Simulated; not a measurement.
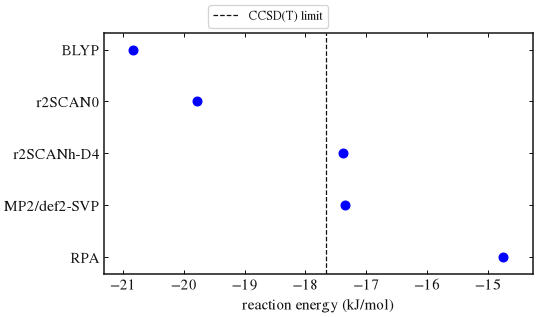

Electronic reaction energy of CH₅ClSSn (C[S][SnH2][Cl]) + H₂Se ([SeH2]) → SnH₃SeCl ([Cl][SnH2][SeH]) + CH₄S (CS) (SMILES in brackets) at several levels (functionals in def2-TZVPP unless a basis is named), isolated molecules at PBE0-D4 triple-zeta geometries, minima by their frequencies, no zero-point or thermal terms. The line is frozen-core CCSD(T) at the basis limit (MP2 extrapolated from triple and quadruple zeta, plus CCSD(T) less MP2 in a smaller set). RPA holds a correlation term that converges slowly with the basis, so part of the distance to the limit is basis error. No dispersion term is added to BLYP and r2SCAN0. The distance of MP2/def2-SVP to the limit includes basis error. Core potentials past Kr.

### Which level comes closest to the line (CCSD(T) limit), and which misses most?

Closest r2SCANh-D4 (−17.4 kJ/mol) and MP2/def2-SVP (−17.4 kJ/mol), against −17.7 kJ/mol; farthest BLYP (−20.8 kJ/mol).

### Give the values.

| level | kJ/mol | less CCSD(T) limit |
| --- | --- | --- |
| BLYP | −20.8 | −3.2 |
| r2SCAN0 | −19.8 | −2.1 |
| r2SCANh-D4 | −17.4 | 0.3 |
| MP2/def2-SVP | −17.4 | 0.3 |
| RPA | −14.7 | 2.9 |
| CCSD(T) limit | −17.7 | 0.0 |

Note: no scalar relativity up to krypton; outer-core shells are correlated without core-valence functions, which makes the correlated values less sure; spin-orbit coupling is left out, and with Sn it can shift these values; one conformer of each flexible molecule.
